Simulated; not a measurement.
Single-point calculation of W3N

The run: single-point calculation of W3N (8 atoms in the cell). Method and program: DFT PBE, scalar-relativistic, plane waves, PAW, spin-polarised.

The structure was made by swapping elements on the sites of another compound; it need not be a known phase. It belongs to a series of runs on one base structure; here: Ni3Sn (D0_19) type (P6_3/mmc, No. 194). Figures and captions count atoms from 1; the log counts them from 0 in places.

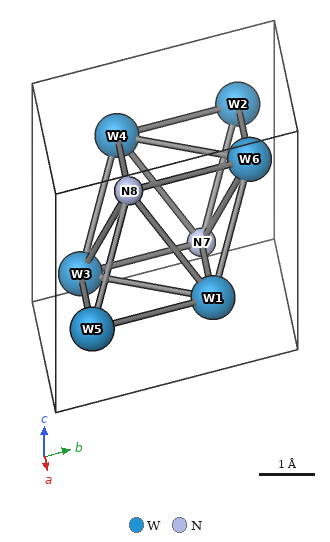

*The input geometry (ball-and-stick view of the cell of the calculation, seen at an oblique angle; atoms are numbered from 1 in the order of the input).*

Near neighbours in the crystal (not all of them lie inside the picture): W has 4 N at 2.69 to 2.72 Å and 8 W at 2.69 to 2.72 Å; N has 12 W at 2.69 to 2.72 Å.

Input file
```yaml
crystal:
  lattice:
    - [5.4377519082, 0.0, 0.0]
    - [-2.7188759541, 4.709231292, 0.0]
    - [0.0, 0.0, 4.3646349096]
  atoms:
    - { symbol: W, position: [0.833, 0.666, 0.25] }
    - { symbol: W, position: [0.167, 0.833, 0.75] }
    - { symbol: W, position: [0.334, 0.167, 0.25] }
    - { symbol: W, position: [0.167, 0.334, 0.75] }
    - { symbol: W, position: [0.833, 0.167, 0.25] }
    - { symbol: W, position: [0.666, 0.833, 0.75] }
    - { symbol: "N", position: [0.3333333333, 0.6666666667, 0.25] }
    - { symbol: "N", position: [0.6666666667, 0.3333333333, 0.75] }
basis:
  ecutwfc: 420
kpoints:
  mp_grid: { grid: [6, 6, 4] }
hamiltonian:
  xc: pbe
scf:
  occupations: { method: gaussian, width: 0.1 }
  lower_state_search: "off"
output:
  forces: true
  stress: true
  eigenvalues: true
  populations: true
magnetization:
  spin_polarized: true
```

Hardware: 1 thread of Intel Xeon (Granite Rapids), 192 GiB of memory available, shared host.

Run as:
```bash
dft run input.yaml --threads 1 --pin off --max-ram 2560MiB --backend cpu --events-out ev --progress --plain --runs-dir out
```

Log
```
band count auto-derived: 67 (N_el = 94.0; filled up to band 47; 57 by the electrons, moments and atoms)
Engine: dft, x86_64-unknown-linux-gnu
Pseudopotentials: kind: paw
Pseudopotential: W, paw, valence charge 14, recommended cutoff 420 eV (normal), W.paw
Pseudopotential: N, paw, valence charge 5, recommended cutoff 420 eV (normal), N.paw
Functional definition: PBE
  parameter kappa = 0.804
  parameter beta = 0.06672455060314922
  exchange = pbe_x(kappa = kappa, mu = beta*pi^2/3)
  correlation = pbe_c(beta = beta)
Crystal: 8 atoms, lattice volume = 111.768 Å³
Basis set: ecut = 420 eV, 2193 PW (Γ), exchange–correlation on 80×80×60 points (8 copies of the dense FFT grid, shifted against one another)
Bands: 67, of which v1, the nominal top of the filled ones, is band 47 counted from 1 (46 counted from 0)
Symmetry: 24 space group operations
Space group: P63/mmc (ITA 194), of the structure as read, at distance tolerance 4.8e-5 Å
k-points: 21 of 144
Non-local potential: W, projectors of the file, l = 0: 3, l = 1: 2, l = 2: 2, l = 3: 1
Non-local potential: N, projectors of the file, l = 0: 2, l = 1: 2, l = 2: 1
PAW form: soft (Blöchl's): semilocal exchange-correlation on the pseudo side does not see the compensation charge
PAW one-centre angular grid: W, 590 points (default); XC on 64 Gauss nodes
PAW one-centre angular grid: N, 110 points (default); XC on 64 Gauss nodes
Initial density: superposition of atomic densities (chi_scale 0.1, normalization cell, long waves kept (reshape's long-wave potential 0.02 eV rms))
Initial wavefunctions: pseudopotential atomic-orbital guess
Functional: x = pbe(κ = 0.804, μ = 0.2195149727645171), c = pbe(β = 0.06672455060314922)
SCF iter   1: F=—  HF=-63069.406898 eV  |F-HF|=—  |Δ(HF+E_count)|=         —  Δρ=3.85e-2 (↑3.85e-2 ↓3.85e-2)  dr2=1.29e1  dr2_m=0.00e0  M=0.000 μB ∫|m|=0.000 μB  β_m=0.30  ethr=3.10e-3  ⟨swp⟩=5.4  Hψ=5655  notcnv=0  defer=6
preconditioner: auto → Kerker (q_TF=auto, 2.651 Å⁻¹)  [metal: Δε(μ)=0.033 eV  Ē_g=7.472 eV  σ=0.100 eV  W_gap=0.18  n_scr=26 (ndim 8)  ℏωp=23.8 eV  f_vac=0.000  D(μ)=3.25/eV (n_scr^D=20)]
spin=Collinear: Kerker preconditioning applied to the charge; magnetization (m = ρ↑ − ρ↓) channel mixes plain (no charge-response kernel on spin).
SCF iter   2: F=—  HF=-63068.082379 eV  |F-HF|=—  |Δ(HF+E_count)|=    1.32e0  Δρ=2.50e-2 (↑2.50e-2 ↓2.50e-2)  dr2=5.58e0  dr2_m=0.00e0  M=0.000 μB ∫|m|=0.000 μB  β_m=0.52  ethr=3.10e-3  ⟨swp⟩=2.0  Hψ=1804  notcnv=0  defer=245
SCF iter   3: F=—  HF=-63060.067411 eV  |F-HF|=—  |Δ(HF+E_count)|=    8.01e0  Δρ=4.79e-2 (↑4.77e-2 ↓4.79e-2)  dr2=7.93e-1  dr2_m=2.25e0  M=8.408 μB ∫|m|=8.408 μB  ethr=3.10e-3  ⟨swp⟩=2.0  Hψ=1729  notcnv=0  defer=245
Mixer restart at iter 3: flushing history
SCF iter   4: F=—  HF=-63065.692876 eV  |F-HF|=—  |Δ(HF+E_count)|=         —  Δρ=3.82e-2 (↑3.82e-2 ↓3.72e-2)  dr2=1.01e0  dr2_m=1.36e0  M=1.903 μB ∫|m|=1.925 μB  β_m=0.52  ethr=8.44e-4  ⟨swp⟩=4.4  Hψ=5474  notcnv=0  defer=488
SCF iter   5: F=—  HF=-63066.403521 eV  |F-HF|=—  |Δ(HF+E_count)|=   7.11e-1  Δρ=2.39e-2 (↑2.34e-2 ↓2.39e-2)  dr2=3.05e-1  dr2_m=5.32e-1  M=0.958 μB ∫|m|=0.988 μB  β_m=0.76  ethr=8.44e-4  ⟨swp⟩=2.0  Hψ=3386  notcnv=0  defer=438
SCF iter   6: F=—  HF=-63066.879764 eV  |F-HF|=—  |Δ(HF+E_count)|=   4.76e-1  Δρ=8.52e-3 (↑8.52e-3 ↓7.71e-3)  dr2=4.10e-1  dr2_m=1.88e-3  M=0.083 μB ∫|m|=0.116 μB  β_m=0.61  ethr=3.24e-4  ⟨swp⟩=2.2  Hψ=4108  notcnv=0  defer=473
Mixer restart at iter 6: flushing history
SCF iter   7: F=—  HF=-63066.823745 eV  |F-HF|=—  |Δ(HF+E_count)|=         —  Δρ=8.55e-4 (↑8.55e-4 ↓8.55e-4)  dr2=3.35e-3  dr2_m=0.00e0  M=0.000 μB ∫|m|=0.000 μB  β_m=0.61  ethr=3.24e-4  ⟨swp⟩=3.5  Hψ=2420  notcnv=0  defer=197
SCF iter   8: F=—  HF=-63066.823289 eV  |F-HF|=—  |Δ(HF+E_count)|=   4.56e-4  Δρ=5.04e-4 (↑5.04e-4 ↓5.04e-4)  dr2=1.03e-3  dr2_m=0.00e0  M=0.000 μB ∫|m|=0.000 μB  β_m=0.81  ethr=3.56e-6  ⟨swp⟩=1.0  Hψ=1651  notcnv=0  defer=197
SCF iter   9: F=—  HF=-63066.823184 eV  |F-HF|=—  |Δ(HF+E_count)|=   1.05e-4  Δρ=2.83e-4 (↑2.83e-4 ↓2.83e-4)  dr2=5.89e-4  dr2_m=0.00e0  M=0.000 μB ∫|m|=0.000 μB  β_m=0.67  ethr=1.09e-6  ⟨swp⟩=2.0  Hψ=1600  notcnv=0  defer=197
SCF iter  10: F=—  HF=-63066.823106 eV  |F-HF|=—  |Δ(HF+E_count)|=   7.81e-5  Δρ=4.87e-5 (↑4.87e-5 ↓4.87e-5)  dr2=1.06e-5  dr2_m=0.00e0  M=0.000 μB ∫|m|=0.000 μB  β_m=0.84  ethr=6.27e-7  ⟨swp⟩=2.0  Hψ=1561  notcnv=0  defer=197
SCF iter  11: F=—  HF=-63066.823089 eV  |F-HF|=—  |Δ(HF+E_count)|=   1.71e-5  Δρ=8.40e-6 (↑8.40e-6 ↓8.40e-6)  dr2=4.49e-7  dr2_m=0.00e0  M=0.000 μB ∫|m|=0.000 μB  β_m=0.88  ethr=1.12e-8  ⟨swp⟩=2.0  Hψ=1619  notcnv=0  defer=197
SCF iter  12: F=-63066.823089 eV  HF=-63066.823089 eV  |F-HF|=5.75e-10  |Δ(HF+E_count)|=   3.83e-8  Δρ=1.07e-6 (↑1.07e-6 ↓1.07e-6)  dr2=2.48e-9  dr2_m=0.00e0  M=0.000 μB ∫|m|=0.000 μB  ethr=1.06e-10  ⟨swp⟩=9.8  Hψ=5879  notcnv=0
SCF 1 converged in 12 iterations: F = -63066.823089 eV  dr2 = 2.48e-9
  greatest PAW one-centre occupation: 1.000 electrons in one spin orbital (limit 2), on the W atom at site 4 (counted from 0), in its partial waves of l = 0
```

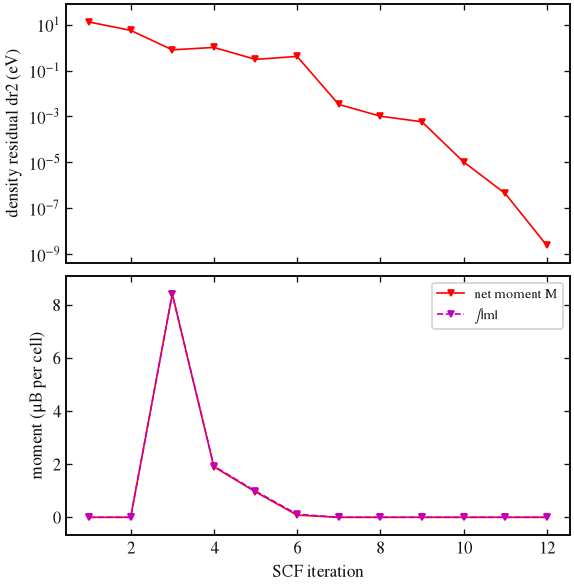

*Convergence of the self-consistent field: density residual dr2 and magnetic moment against the SCF iteration.*

The residual falls almost steadily, with no more than small rises. The net moment starts and ends at 0.0 μB per cell, with excursions between 0.0 and 8.4 on the way, and ∫|m| falls to zero.

```
SCF converged after 12 iterations
Magnetization: 0.0000 μB (47.0000 up, 47.0000 down)
Absolute magnetization: 0.0000 μB (∫|ρ↑−ρ↓|)
Spin contamination: 0.0000 ħ² per cell (⟨S²⟩ above its minimum at these occupations)
Per-site moments (μB) at R_I (Å): [(0.0, 1.1081410343646039), (0.0, 1.1081410343646034), (0.0, 1.1081410343646039), (0.0, 1.1081410343646036), (0.0, 1.1081410343646034), (0.0, 1.1081410343646039), (0.0, 1.1081410343646034), (0.0, 1.1081410343646034)]
Free energy (F): -63066.823089 eV
Harris-Foulkes:  -63066.823089 eV  (|F-HF|=5.75e-10)
Internal energy: -63066.800993 eV  (E = F + TS)
E sigma→0 (E₀):  -63066.812041 eV
Entropy (-TS):   -0.022096 eV (-2.762 meV/atom)
Fermi energy:    20.517680 eV
--- Per-component energies (eV) ---
  E_band       = -537.317386
  E_kinetic    = 2950.684656
  E_local      = -4242.428427  (includes V_loc(G=0)·N_el)
  E_nonlocal   = 108.596656
  E_hartree    = 1506.468264
  E_xc         = -1717.922566
  E_vxc        = -1580.707151  (∫ρ·V_xc dr)
  E_paw        = -51628.452502  (= ΣΔE_a)
  E_vpaw       = -786.399090  (= ΣTr[D̂ρ^β])
  E_aug_tail   = -0.000149  (compensation charges beyond the density's cutoff)
  E_ewald      = -10043.746925
  E_smearing   = -0.022096  (= −TS)
  E_closure    = 0.000000  (closes the sum)
  Σ components = -63066.823089   (vs F -63066.823089, Δ=0.00e0)
--- Forces (eV/Å), atoms counted from 1 ---
  atom   1  W      0.00000000     0.81091454     0.00000000
  atom   2  W     -0.70227259     0.40545727     0.00000000
  atom   3  W     -0.70227259    -0.40545727     0.00000000
  atom   4  W     -0.00000000    -0.81091454     0.00000000
  atom   5  W      0.70227259    -0.40545727     0.00000000
  atom   6  W      0.70227259     0.40545727     0.00000000
  atom   7  N      0.00000000     0.00000000     0.00000000
  atom   8  N      0.00000000    -0.00000000     0.00000000
  max |Σ_I F_I| component: 1.11e-16 eV/Å
--- Stress (GPa, compression-positive) ---
        5.822487       0.000000       0.000000
        0.000000       5.822487       0.000000
        0.000000       0.000000       8.154910
  P = ⅓ Tr σ = 6.6000 GPa (66.000 kbar)
--- Band table (eV; the first three rows and the last of 42) ---
  k-point 0 ↑: bands = ["-53.5400", "-53.4028", "-53.4028", "-53.3898", "-53.3294", "-53.3294", "-18.5969", "-18.4409", "-18.2690", "-18.1295", "-18.1295", "-18.0260", "-18.0260", "-17.9553", "-17.9553", "-17.6755", "-17.3323", "-17.3323", "-17.2205", "-17.1813", "-17.1813", "-17.1662", "-17.1662", "-17.1410", "5.3718", "5.9717", "13.5952", "14.0391", "15.0661", "15.0661", "15.0886", "15.5988", "15.5988", "15.9999", "16.0009", "16.0009", "16.6050", "17.2160", "17.2160", "17.8973", "18.1683", "18.1683", "18.9958", "19.1707", "19.4075", "19.4075", "20.4353", "21.0448", "21.0448", "22.5339", "22.5339", "22.7971", "22.7971", "23.3740", "23.3740", "23.4722", "23.4722", "23.5539", "23.9881", "24.0846", "24.0846", "25.5696", "25.9551", "26.5934", "26.6553", "26.8632", "29.0801"]
  k-point 1 ↑: bands = ["-53.5182", "-53.4120", "-53.3921", "-53.3921", "-53.3401", "-53.3401", "-18.5778", "-18.4797", "-18.3049", "-18.3049", "-18.1546", "-18.1546", "-18.0966", "-17.6600", "-17.6600", "-17.6110", "-17.3156", "-17.3156", "-17.3123", "-17.2894", "-17.1865", "-17.1865", "-17.1561", "-17.1561", "5.5655", "5.9332", "12.9885", "14.3401", "14.9609", "15.3896", "15.3896", "15.4674", "15.4674", "16.3505", "16.3505", "16.5052", "16.5272", "16.5272", "17.3476", "17.7998", "18.2755", "18.2755", "19.0140", "19.0140", "19.5009", "19.6042", "19.7136", "21.7488", "21.7488", "21.9898", "22.0183", "22.0183", "22.1815", "22.1815", "22.8036", "22.8036", "24.0889", "24.0889", "24.5775", "25.2432", "25.5802", "25.6674", "25.9694", "25.9694", "26.1863", "26.5718", "28.0977"]
  k-point 2 ↑: bands = ["-53.4653", "-53.4653", "-53.3661", "-53.3661", "-53.3661", "-53.3661", "-18.5320", "-18.5320", "-18.3225", "-18.3225", "-18.3225", "-18.3225", "-17.7104", "-17.7104", "-17.4524", "-17.4524", "-17.3759", "-17.3759", "-17.3759", "-17.3759", "-17.1841", "-17.1841", "-17.1841", "-17.1841", "5.8312", "5.8312", "13.1465", "13.1465", "15.4759", "15.4759", "15.4759", "15.4759", "16.7834", "16.7834", "16.7834", "16.7834", "16.9744", "16.9744", "17.2601", "17.2601", "17.8544", "17.8544", "17.8544", "17.8544", "19.0518", "19.0518", "21.5229", "21.5229", "21.5229", "21.5229", "21.7401", "21.7401", "22.7637", "22.7637", "23.5581", "23.5581", "23.5581", "23.5581", "25.0233", "25.0233", "25.0233", "25.0233", "26.1542", "26.1542", "26.3701", "26.3701", "28.0967"]
  k-point 20 ↓: bands = ["-53.4174", "-53.4174", "-53.4144", "-53.4144", "-53.3661", "-53.3661", "-18.2620", "-18.2620", "-18.2013", "-18.2013", "-18.1354", "-18.1354", "-17.7773", "-17.7773", "-17.7160", "-17.7160", "-17.4753", "-17.4753", "-17.4556", "-17.4556", "-17.2574", "-17.2574", "-17.2455", "-17.2455", "6.0638", "6.0638", "13.6297", "13.6297", "14.7838", "14.7838", "15.6459", "15.6459", "15.6658", "15.6658", "17.2515", "17.2515", "17.3999", "17.3999", "17.7591", "17.7591", "18.9725", "18.9725", "19.7373", "19.7373", "19.9009", "19.9009", "20.6858", "20.6858", "21.3231", "21.3231", "21.3401", "21.3401", "21.7647", "21.7647", "22.7193", "22.7193", "22.9043", "22.9043", "23.6326", "23.6326", "23.6919", "23.6919", "24.3296", "24.3296", "25.1639", "25.1639", "27.0726"]
--- Löwdin populations: 8 sites ---
  site symbol       q [e]    m [muB]
     0      W     13.6553     0.0000
     1      W     13.6553     0.0000
     2      W     13.6553     0.0000
     3      W     13.6553     0.0000
     4      W     13.6553     0.0000
     5      W     13.6553     0.0000
     6      N      5.7803     0.0000
     7      N      5.7803     0.0000
  spilling = 0.005400 (of n_electrons = 94.000000)
```

File populations.tsv
```
# site	symbol	l	j	q_up	q_dn
# orbitals = lowdin
# n_electrons = 94.000000
# spilling = 0.005400
0	W	0_5S	-	0.980568	0.980568
0	W	0_6S	-	0.394573	0.394573
0	W	1_5P	-	2.989922	2.989922
0	W	2_5D	-	2.462577	2.462577
1	W	0_5S	-	0.980568	0.980568
1	W	0_6S	-	0.394573	0.394573
1	W	1_5P	-	2.989922	2.989922
1	W	2_5D	-	2.462577	2.462577
2	W	0_5S	-	0.980568	0.980568
2	W	0_6S	-	0.394573	0.394573
2	W	1_5P	-	2.989922	2.989922
2	W	2_5D	-	2.462577	2.462577
3	W	0_5S	-	0.980568	0.980568
3	W	0_6S	-	0.394573	0.394573
3	W	1_5P	-	2.989922	2.989922
3	W	2_5D	-	2.462577	2.462577
4	W	0_5S	-	0.980568	0.980568
4	W	0_6S	-	0.394573	0.394573
4	W	1_5P	-	2.989922	2.989922
4	W	2_5D	-	2.462577	2.462577
5	W	0_5S	-	0.980568	0.980568
5	W	0_6S	-	0.394573	0.394573
5	W	1_5P	-	2.989922	2.989922
5	W	2_5D	-	2.462577	2.462577
6	N	0_2S	-	0.956875	0.956875
6	N	1_2P	-	1.933294	1.933294
7	N	0_2S	-	0.956875	0.956875
7	N	1_2P	-	1.933294	1.933294
```

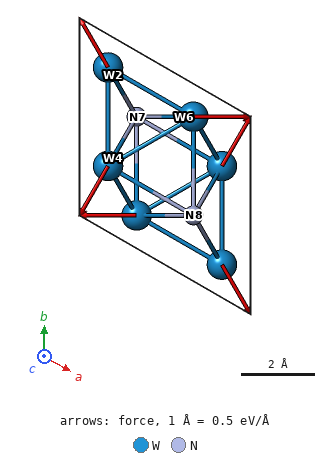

*Forces on the atoms as red arrows (ball-and-stick view of the cell of the calculation, along the c axis; atoms are numbered from 1 in the order of the input).*

The largest act on all 6 W atoms (0.81 eV/Å). The geometry is not a stationary point of this energy.

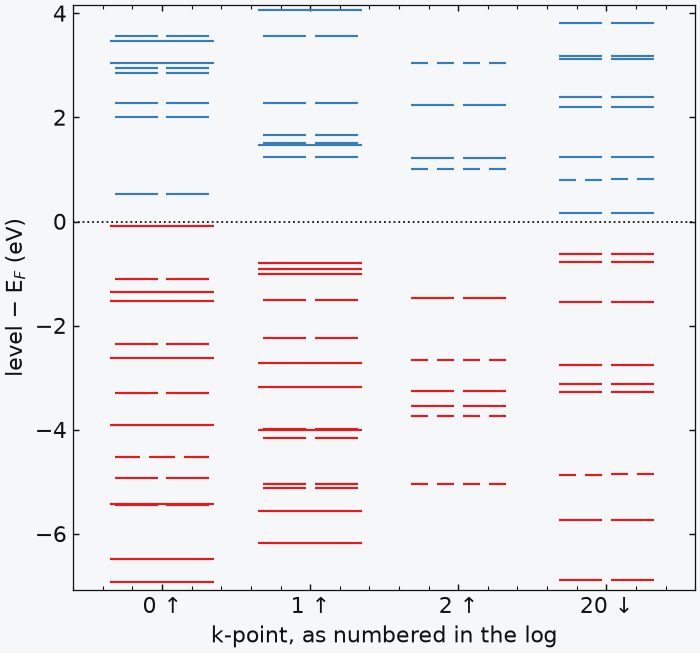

*Kohn–Sham levels near the Fermi level (dotted) at the few k-points that the log prints; levels within 0.02 eV of each other stand side by side.*

The system is metallic on the full mesh.

Summary

- outcome: converged
- space group (tolerance 0.01 Å): P6₃/mmc (194)
- electrons treated: 94
- free energy: −63066.8231 eV
- Fermi energy: 20.518 eV
- gap on the k-point mesh: none (metallic)
- net moment of the cell: 0.00 μB
- integrated absolute moment: 0.00 μB
- pressure: 6.60 GPa
- largest force (length of the vector): 0.811 eV/Å
- wall time: 7.9 s
- peak memory: 0.55 GiB

Warnings of the run: spin is on but no starting moments are given. Spin–orbit coupling is left out, which matters for W. The cell is under a pressure of 6.6 GPa at this level, so it is not at its equilibrium volume.
